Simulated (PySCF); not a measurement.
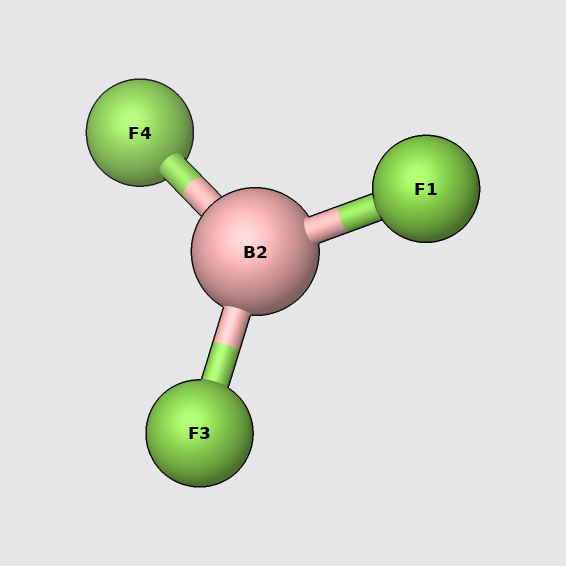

Computed geometry: PBE0-D3(BJ)/def2-TZVP optimisation. No frequency run is at hand to confirm it as a minimum. Properties computed with B3LYP/pcJ-2 indirect spin-spin coupling, non-relativistic, gas phase (PySCF 2.14.0). Isotopes: 11B, 19F.

Give the spin–spin coupling constants of these pairs, with the number of bonds between them: F1/B2, B2/F3, B2/F4, F1/F3, F1/F4, F3/F4.

| pair | bonds apart | J (Hz) |
| --- | --- | --- |
| F1, B2 | 1 | −41.6 |
| B2, F3 | 1 | −41.5 |
| B2, F4 | 1 | −41.4 |
| F1, F3 | 2 | −178.7 |
| F1, F4 | 2 | −178.8 |
| F3, F4 | 2 | −178.6 |

Density functionals are unreliable for couplings to fluorine, so those rows may be far off.

Time and hardware: the B3LYP/pcJ-2 indirect spin-spin coupling run behind this (4 atoms in its input) needed 4.2 s of wall time on one thread of AMD EPYC 9R45, with a peak memory of 0.72 GiB. The host was shared with other jobs.
